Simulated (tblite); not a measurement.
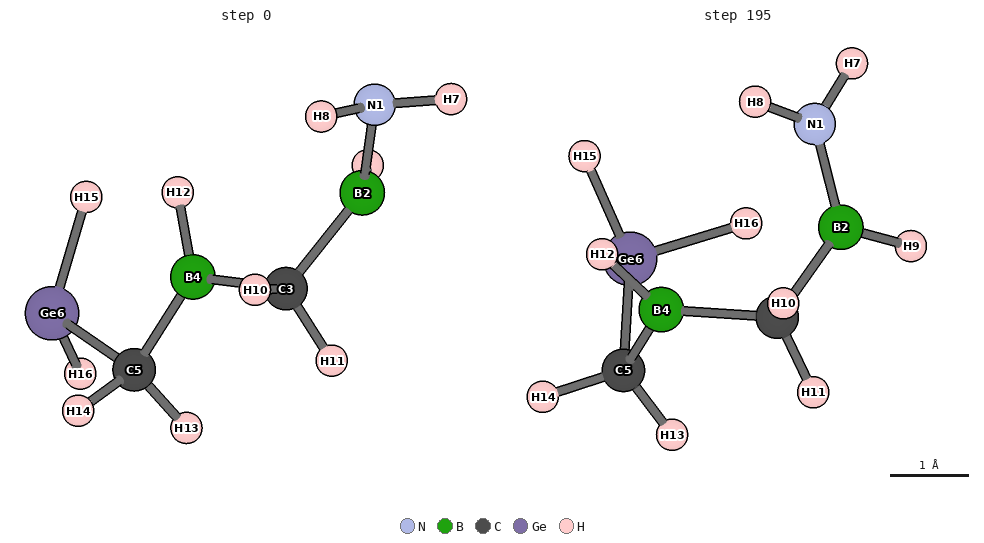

The structure of C2H10B2GeN (multiplicity 2) before (left) and after (right) a relaxation, at one scale.

Style: ball-and-stick. Shown from a free direction.

Method: tblite 0.8.0, GFN2-xTB geometry optimisation, gas phase. 

Describe what moved and what it gained.

Answer. After 195 geometry steps the energy has fallen by 43.7 kcal/mol. H16 moves most after the best rigid fit: 3.22 Å. By element the largest moves are H 3.22 Å, N 1.39 Å, Ge 1.31 Å, B 0.84 Å, C 0.38 Å. Near-neighbour distances that change, for instance: N1–B2 1.545 → 1.383 Å, C5–Ge6 1.956 → 2.031 Å, N1–H8 1.049 → 1.006 Å, Ge6–H16 1.531 → 1.561 Å. Bond angles that change, for instance: B2–N1–H8 109.2° → 123.1°, B2–N1–H7 111.0° → 124.1°, H15–Ge6–H16 109.8° → 98.0°. Among other motions, groups turn about B4–C5 by about 75°, C3–B4 by about 65°, C5–Ge6 by about 60°.

The GFN2-xTB geometry optimisation behind this (16 atoms in its input) took 1.2 s of wall time on one thread of Arm Neoverse V1, with a peak memory of 0.18 GiB. The host was shared, so the time is rough.
